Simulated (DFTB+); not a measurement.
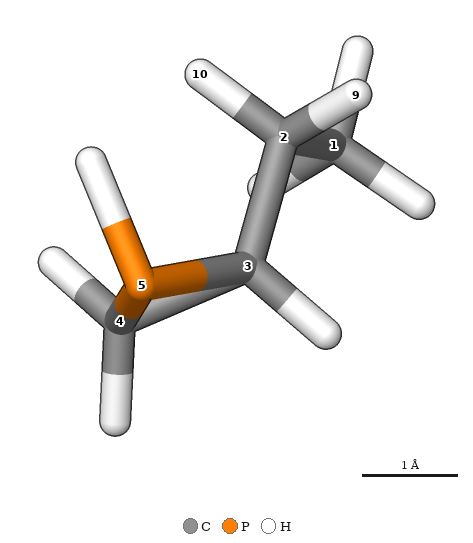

Fig. 1: The starting structure (stick view, seen at a tilt; atoms are numbered from 1 in the order of the input). Bond lengths as drawn: C–C 1.50 to 1.53 Å, C–H 1.08 to 1.09 Å, C–P 1.85 Å and H–P 1.40 Å.

**Run report: C$_{4}$H$_{9}$P, geometry relaxation (part 1 of 4)**

- system: C$_{4}$H$_{9}$P
- method: DFTB2, R-SCC (DFTB+ 25.1)

The geometry comes from this level: GFN2-xTB.

The input (dftb_in.hsd)
```
# DFTB2 geometry optimisation
Geometry = GenFormat {
  <<< "mol.gen"
}
Driver = GeometryOptimisation {
  Optimiser = FIRE {}
  MaxSteps = 100
  Convergence {
    GradElem = 0.001
  }
  AppendGeometries = Yes
}
Hamiltonian = DFTB {
  SCC = Yes
  SlaterKosterFiles = Type2FileNames {
    Prefix = "slakos/"
    Separator = ""
    Suffix = ".spl"
    LowerCaseTypeName = Yes
  }
  MaxAngularMomentum {
    C = "p"
    P = "d"
    H = "s"
  }
}
Analysis {
  PrintForces = Yes
}
Options {
  WriteResultsTag = Yes
}
InputVersion = 25.1
```

File mol.gen
```
14 C
C P H
   1  1      0.053360     -0.723010      1.659910
   2  1      0.710030     -0.519180      0.297040
   3  1      0.229390      0.761090     -0.343030
   4  1     -1.064070      0.774330     -1.102880
   5  2      0.425180      1.064770     -2.161270
   6  3      0.315850      0.089880      2.333690
   7  3     -1.029570     -0.749790      1.560840
   8  3      0.384750     -1.658580      2.104200
   9  3      1.795870     -0.487950      0.417350
  10  3      0.469080     -1.364440     -0.353330
  11  3      0.418750      1.642790      0.264440
  12  3     -1.587110     -0.163950     -1.229690
  13  3     -1.723480      1.621270     -0.963700
  14  3      0.601970     -0.287220     -2.483580
```

Hardware: 1 thread of Intel Xeon (Granite Rapids), 160 GiB of memory available, shared host.

Launch command:
```bash
dftb+ > run.log
```

Output
```
|  DFTB+ development version (commit: a23bfb2)

Reading input file 'dftb_in.hsd'
Parser version: 14

--------------------------------------------------------------------------------
Reading SK-files:
./slakos/cc.spl
./slakos/cp.spl
./slakos/ch.spl
./slakos/pp.spl
./slakos/ph.spl
./slakos/hh.spl
Done.

Processed input in HSD format written to 'dftb_pin.hsd'

Starting initialization...
--------------------------------------------------------------------------------
OpenMP threads:              1
Chosen random seed:          486038389
Current stacksize:           unlimited
Mode:                        Geometry optimisation relaxation
Self consistent charges:     Yes
SCC-tolerance:                 0.100000E-04
Max. scc iterations:                    100
Shell resolved Hubbard:      No
Spin polarisation:           No
Nr. of up electrons:            15.000000
Nr. of down electrons:          15.000000
Periodic boundaries:         No
Electronic solver:           Relatively robust
Mixer:                       Broyden mixer
Mixing parameter:                  0.200000
Nr. of chrg. vec. in memory:            100
Max. SCC-cycles:                        100
Max. nr. of geometry steps:             100
Electronic temperature:              0.100000E-07 H      0.272114E-06 eV
Initial charges:             Set automatically (system chrg:   0.000E+00)
Included shells:             C:  s, p
                             P:  s, p, d
                             H:  s
Extra options:
                             Mulliken analysis
                             Force calculation
Force type                   original

--------------------------------------------------------------------------------

***  Geometry step: 0

 iSCC Total electronic   Diff electronic      SCC error
    1   -0.12189764E+02    0.00000000E+00    0.25370369E+00
    2   -0.12191223E+02   -0.12189764E+02    0.18344471E+00
    3   -0.12192512E+02   -0.14591429E-02    0.19952950E-01
    4   -0.12192539E+02   -0.12892181E-02    0.53665629E-02
    5   -0.12192539E+02   -0.26645263E-04    0.23973530E-02
    6   -0.12192540E+02   -0.81649704E-06    0.29524079E-03
    7   -0.12192540E+02   -0.17922122E-06    0.44183089E-04
    8   -0.12192540E+02   -0.10620699E-07    0.19985383E-04
    9   -0.12192540E+02   -0.16380675E-09    0.52239443E-05

Total Energy:                      -12.0280453704 H         -327.2998 eV
Extrapolated to 0K:                -12.0280453704 H         -327.2998 eV
Total Mermin free energy:          -12.0280453704 H         -327.2998 eV
Force related energy:              -12.0280453704 H         -327.2998 eV

total energy  -1.2028045E+01 H       energy change -1.2028045E+01 H
gradient norm  4.4666966E-02 H/a0    max. gradient  1.4877320E-02 H/a0
step length    0.0000000E+00 a0      max. step      0.0000000E+00 a0

--------------------------------------------------------------------------------

***  Geometry step: 1

 iSCC Total electronic   Diff electronic      SCC error
    1   -0.12192461E+02    0.00000000E+00    0.89025444E-04
    2   -0.12192461E+02    0.78858823E-04    0.59777183E-04
    3   -0.12192461E+02   -0.69805850E-09    0.19088622E-04
    4   -0.12192461E+02   -0.32805580E-09    0.17847664E-05

Total Energy:                      -12.0280652598 H         -327.3003 eV
Extrapolated to 0K:                -12.0280652598 H         -327.3003 eV
Total Mermin free energy:          -12.0280652598 H         -327.3003 eV
Force related energy:              -12.0280652598 H         -327.3003 eV

total energy  -1.2028065E+01 H       energy change -1.9889409E-05 H
gradient norm  4.4389615E-02 H/a0    max. gradient  1.4755193E-02 H/a0
step length    4.4666966E-04 a0      max. step      1.4877320E-04 a0

--------------------------------------------------------------------------------

***  Geometry step: 2

 iSCC Total electronic   Diff electronic      SCC error
    1   -0.12192303E+02    0.00000000E+00    0.18581154E-03
    2   -0.12192303E+02    0.15728696E-03    0.12472183E-03
    3   -0.12192303E+02   -0.27387372E-08    0.38483706E-04
    4   -0.12192303E+02   -0.12895818E-08    0.32116857E-05

Total Energy:                      -12.0281045455 H         -327.3014 eV
Extrapolated to 0K:                -12.0281045455 H         -327.3014 eV
Total Mermin free energy:          -12.0281045455 H         -327.3014 eV
Force related energy:              -12.0281045455 H         -327.3014 eV

total energy  -1.2028105E+01 H       energy change -3.9285736E-05 H
gradient norm  4.3837860E-02 H/a0    max. gradient  1.4511046E-02 H/a0
step length    8.9056500E-04 a0      max. step      2.9629519E-04 a0

--------------------------------------------------------------------------------

***  Geometry step: 3

 iSCC Total electronic   Diff electronic      SCC error
    1   -0.12192069E+02    0.00000000E+00    0.27657711E-03
    2   -0.12192069E+02    0.23486605E-03    0.18561465E-03
    3   -0.12192069E+02   -0.61024181E-08    0.57332786E-04
    4   -0.12192069E+02   -0.28681377E-08    0.48004976E-05

Total Energy:                      -12.0281622559 H         -327.3029 eV
Extrapolated to 0K:                -12.0281622559 H         -327.3029 eV
Total Mermin free energy:          -12.0281622559 H         -327.3029 eV
Force related energy:              -12.0281622559 H         -327.3029 eV

total energy  -1.2028162E+01 H       energy change -5.7710356E-05 H
gradient norm  4.3017534E-02 H/a0    max. gradient  1.4146448E-02 H/a0
step length    1.3289365E-03 a0      max. step      4.4125528E-04 a0

--------------------------------------------------------------------------------

***  Geometry step: 4

 iSCC Total electronic   Diff electronic      SCC error
    1   -0.12191757E+02    0.00000000E+00    0.36516184E-03
    2   -0.12191757E+02    0.31119437E-03    0.24498017E-03
    3   -0.12191757E+02   -0.10711510E-07    0.75741145E-04
    4   -0.12191757E+02   -0.50216133E-08    0.63459418E-05

Total Energy:                      -12.0282369687 H         -327.3050 eV
Extrapolated to 0K:                -12.0282369687 H         -327.3050 eV
Total Mermin free energy:          -12.0282369687 H         -327.3050 eV
Force related energy:              -12.0282369687 H         -327.3050 eV

total energy  -1.2028237E+01 H       energy change -7.4712784E-05 H
gradient norm  4.1937565E-02 H/a0    max. gradient  1.3663421E-02 H/a0
step length    1.7590821E-03 a0      max. step      5.8229672E-04 a0

--------------------------------------------------------------------------------

***  Geometry step: 5

 iSCC Total electronic   Diff electronic      SCC error
    1   -0.12191371E+02    0.00000000E+00    0.45059042E-03
    2   -0.12191372E+02    0.38588638E-03    0.30213952E-03
    3   -0.12191372E+02   -0.16473843E-07    0.93574883E-04
    4   -0.12191372E+02   -0.76971833E-08    0.78395290E-05

Total Energy:                      -12.0283268552 H         -327.3074 eV
Extrapolated to 0K:                -12.0283268552 H         -327.3074 eV
Total Mermin free energy:          -12.0283268552 H         -327.3074 eV
Force related energy:              -12.0283268552 H         -327.3074 eV

total energy  -1.2028327E+01 H       energy change -8.9886513E-05 H
gradient norm  4.0610571E-02 H/a0    max. gradient  1.3064824E-02 H/a0
step length    2.1783709E-03 a0      max. step      7.1801284E-04 a0

--------------------------------------------------------------------------------

***  Geometry step: 6

 iSCC Total electronic   Diff electronic      SCC error
    1   -0.12190913E+02    0.00000000E+00    0.53200687E-03
    2   -0.12190913E+02    0.45857888E-03    0.35649852E-03
    3   -0.12190913E+02   -0.23269221E-07    0.11067913E-03
    4   -0.12190913E+02   -0.10826435E-07    0.92668803E-05

Total Energy:                      -12.0284297348 H         -327.3102 eV
Extrapolated to 0K:                -12.0284297348 H         -327.3102 eV
Total Mermin free energy:          -12.0284297348 H         -327.3102 eV
Force related energy:              -12.0284297348 H         -327.3102 eV

total energy  -1.2028430E+01 H       energy change -1.0287965E-04 H
gradient norm  3.9052832E-02 H/a0    max. gradient  1.2354615E-02 H/a0
step length    2.5842687E-03 a0      max. step      8.4694015E-04 a0

--------------------------------------------------------------------------------

***  Geometry step: 7

 iSCC Total electronic   Diff electronic      SCC error
    1   -0.12190323E+02    0.00000000E+00    0.67808345E-03
    2   -0.12190323E+02    0.58951925E-03    0.45394805E-03
    3   -0.12190324E+02   -0.38506187E-07    0.14148171E-03
    4   -0.12190324E+02   -0.17817991E-07    0.11819296E-04
    5   -0.12190324E+02   -0.10028600E-08    0.12000013E-05

Total Energy:                      -12.0285557836 H         -327.3137 eV
Extrapolated to 0K:                -12.0285557836 H         -327.3137 eV
Total Mermin free energy:          -12.0285557836 H         -327.3137 eV
Force related energy:              -12.0285557836 H         -327.3137 eV

total energy  -1.2028556E+01 H       energy change -1.2604872E-04 H
gradient norm  3.7083624E-02 H/a0    max. gradient  1.1729918E-02 H/a0
step length    3.3147318E-03 a0      max. step      1.0778921E-03 a0

--------------------------------------------------------------------------------

***  Geometry step: 8

 iSCC Total electronic   Diff electronic      SCC error
    1   -0.12189577E+02    0.00000000E+00    0.85043608E-03
    2   -0.12189577E+02    0.74696109E-03    0.56830623E-03
    3   -0.12189577E+02   -0.62427679E-07    0.17862970E-03
    4   -0.12189577E+02   -0.28691691E-07    0.14787664E-04
    5   -0.12189577E+02   -0.15736177E-08    0.15825992E-05

Total Energy:                      -12.0287056572 H         -327.3177 eV
Extrapolated to 0K:                -12.0287056572 H         -327.3177 eV
Total Mermin free energy:          -12.0287056572 H         -327.3177 eV
Force related energy:              -12.0287056572 H         -327.3177 eV

total energy  -1.2028706E+01 H       energy change -1.4987362E-04 H
gradient norm  3.4647195E-02 H/a0    max. gradient  1.1387413E-02 H/a0
step length    4.1879377E-03 a0      max. step      1.3472661E-03 a0

--------------------------------------------------------------------------------

***  Geometry step: 9

 iSCC Total electronic   Diff electronic      SCC error
    1   -0.12188643E+02    0.00000000E+00    0.10464907E-02
    2   -0.12188643E+02    0.93402883E-03    0.69826540E-03
    3   -0.12188643E+02   -0.97536962E-07    0.22077652E-03
    4   -0.12188643E+02   -0.44415685E-07    0.18234955E-04
    5   -0.12188643E+02   -0.23931097E-08    0.20526454E-05

Total Energy:                      -12.0288779850 H         -327.3224 eV
Extrapolated to 0K:                -12.0288779850 H         -327.3224 eV
Total Mermin free energy:          -12.0288779850 H         -327.3224 eV
Force related energy:              -12.0288779850 H         -327.3224 eV

total energy  -1.2028878E+01 H       energy change -1.7232777E-04 H
gradient norm  3.1705390E-02 H/a0    max. gradient  1.0947618E-02 H/a0
step length    5.2176277E-03 a0      max. step      1.6533557E-03 a0

--------------------------------------------------------------------------------

***  Geometry step: 10

 iSCC Total electronic   Diff electronic      SCC error
    1   -0.12187490E+02    0.00000000E+00    0.12635044E-02
    2   -0.12187490E+02    0.11531283E-02    0.84141569E-03
    3   -0.12187490E+02   -0.14829778E-06    0.26808384E-03
    4   -0.12187490E+02   -0.66722624E-07    0.22081420E-04
    5   -0.12187490E+02   -0.35081733E-08    0.26481245E-05

Total Energy:                      -12.0290684339 H         -327.3276 eV
Extrapolated to 0K:                -12.0290684339 H         -327.3276 eV
Total Mermin free energy:          -12.0290684339 H         -327.3276 eV
Force related energy:              -12.0290684339 H         -327.3276 eV

total energy  -1.2029068E+01 H       energy change -1.9044892E-04 H
gradient norm  2.8262182E-02 H/a0    max. gradient  1.0386261E-02 H/a0
step length    6.4120257E-03 a0      max. step      2.0135212E-03 a0

--------------------------------------------------------------------------------

***  Geometry step: 11

 iSCC Total electronic   Diff electronic      SCC error
    1   -0.12186085E+02    0.00000000E+00    0.14916024E-02
    2   -0.12186085E+02    0.14050378E-02    0.99075952E-03
    3   -0.12186085E+02   -0.21892300E-06    0.31885009E-03
    4   -0.12186085E+02   -0.96960939E-07    0.26176603E-04
    5   -0.12186085E+02   -0.49259956E-08    0.33701157E-05

Total Energy:                      -12.0292688427 H         -327.3331 eV
Extrapolated to 0K:                -12.0292688427 H         -327.3331 eV
Total Mermin free energy:          -12.0292688427 H         -327.3331 eV
Force related energy:              -12.0292688427 H         -327.3331 eV

total energy  -1.2029269E+01 H       energy change -2.0040885E-04 H
gradient norm  2.4415563E-02 H/a0    max. gradient  9.6728500E-03 H/a0
step length    7.7691100E-03 a0      max. step      2.5204966E-03 a0

--------------------------------------------------------------------------------

***  Geometry step: 12

 iSCC Total electronic   Diff electronic      SCC error
    1   -0.12184398E+02    0.00000000E+00    0.17101985E-02
    2   -0.12184398E+02    0.16871403E-02    0.11320369E-02
    3   -0.12184398E+02   -0.31203771E-06    0.36919011E-03
    4   -0.12184398E+02   -0.13537083E-06    0.30194563E-04
    5   -0.12184398E+02   -0.65430896E-08    0.41569600E-05

Total Energy:                      -12.0294668919 H         -327.3384 eV
Extrapolated to 0K:                -12.0294668919 H         -327.3384 eV
Total Mermin free energy:          -12.0294668919 H         -327.3384 eV
Force related energy:              -12.0294668919 H         -327.3384 eV

total energy  -1.2029467E+01 H       energy change -1.9804916E-04 H
gradient norm  2.0454340E-02 H/a0    max. gradient  8.7700239E-03 H/a0
step length    9.2689486E-03 a0      max. step      3.1344344E-03 a0

--------------------------------------------------------------------------------

***  Geometry step: 13

 iSCC Total electronic   Diff electronic      SCC error
    1   -0.12182409E+02    0.00000000E+00    0.19138673E-02
    2   -0.12182410E+02    0.19892793E-02    0.12382797E-02
    3   -0.12182410E+02   -0.42433693E-06    0.41114723E-03
    4   -0.12182410E+02   -0.17910591E-06    0.33488780E-04
    5   -0.12182410E+02   -0.80274116E-08    0.48066602E-05

Total Energy:                      -12.0296471822 H         -327.3434 eV
Extrapolated to 0K:                -12.0296471822 H         -327.3434 eV
Total Mermin free energy:          -12.0296471822 H         -327.3434 eV
Force related energy:              -12.0296471822 H         -327.3434 eV

total energy  -1.2029647E+01 H       energy change -1.8029036E-04 H
gradient norm  1.7018006E-02 H/a0    max. gradient  7.6340014E-03 H/a0
step length    1.0859197E-02 a0      max. step      3.8678841E-03 a0
```

Run time: the DFTB+ run behind this (14 atoms in its input) took 0.22 s of wall time on one thread of Intel Xeon 6975P-C (Granite Rapids). The machine was shared with other jobs, which can slow a run.
